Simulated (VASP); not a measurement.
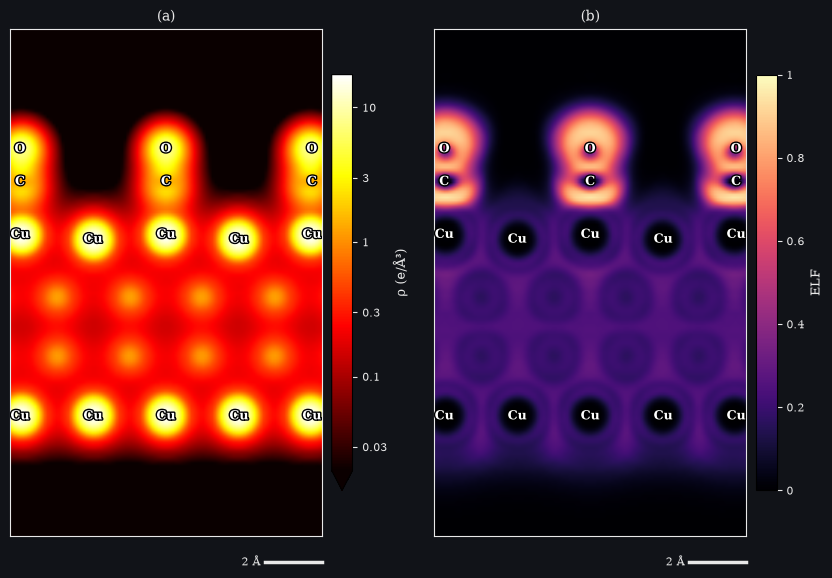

*Cu₁₆CO (slab). (a) valence pseudo-density; (b) electron localisation function on the (010) plane of the calculation cell, a cut from vacuum to vacuum.*

Not relaxed (largest force 0.9 eV/Å).

Level of theory: Kohn-Sham DFT of a periodic cell, PBE, VASP PAW PBE potentials, recommended in VASP.

Core electrons are frozen (PAW), and the valence fields are smoothed inside the atomic spheres.

Question: Interpret the plot.

Answer: Atoms in the plane: Cu, C and O. Atoms just off the plane (Cu, 0.7 Å away) can leave unmarked features too. C–O (1.15 Å): ρ at the midpoint is about 4 e/Å³; the ELF peaks at about 0.85 between the atoms (inside overlapping PAW spheres, so only a guide) (a short, multiple covalent bond). Cu–C (1.85 Å): ρ at the midpoint is about 0.8 e/Å³; the ELF peaks at about 0.95 in the valence shell of C, 0.5 Å from its nucleus, and is about 0.45 at the midpoint. The density dies away to nearly zero in the vacuum. The ELF also peaks beside O, away from the bonds: lone-pair regions.

The PBE single point behind this (18 atoms in its input) needed 22 min of wall time on one MPI rank of Intel Xeon Platinum 8375C (Ice Lake). Command: `mpirun -np 1 vasp_std > vasp.out`. The host was shared with other jobs, which can slow a run.
